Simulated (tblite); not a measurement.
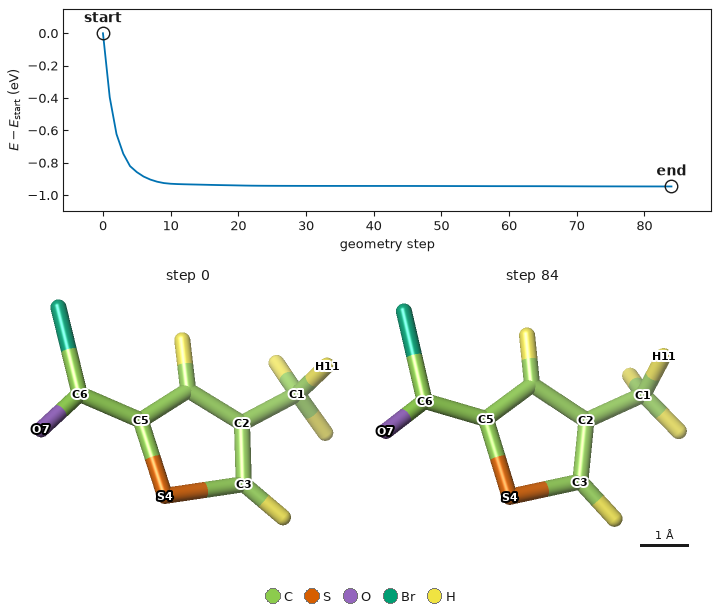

First and last geometry of a relaxation of C6H5BrOS, with the history of the run. Style: stick. Shown at a tilt.

Level of theory: tblite 0.8.0, GFN2-xTB geometry optimisation, gas phase. 

Question: What do the curves and the structures tell?

Answer: It converged. An H atom moves most after the best rigid fit: 0.40 Å. By element the largest moves are H 0.40 Å, C 0.17 Å, Br 0.12 Å, S 0.10 Å, O 0.07 Å. Among the contacts that change: C–S 1.876 → 1.707 Å, C–O 1.261 → 1.186 Å, Br–C 1.934 → 1.992 Å, C–C 1.355 → 1.406 Å. Bond angles that change, for instance: C–C–O 117.7° → 130.0°, C–C–S 103.5° → 113.7°, S–C–H 129.3° → 119.3°. Among other motions, torsion angles change about C–C by about 20°. The energy falls by 0.946 eV in 84 geometry steps.
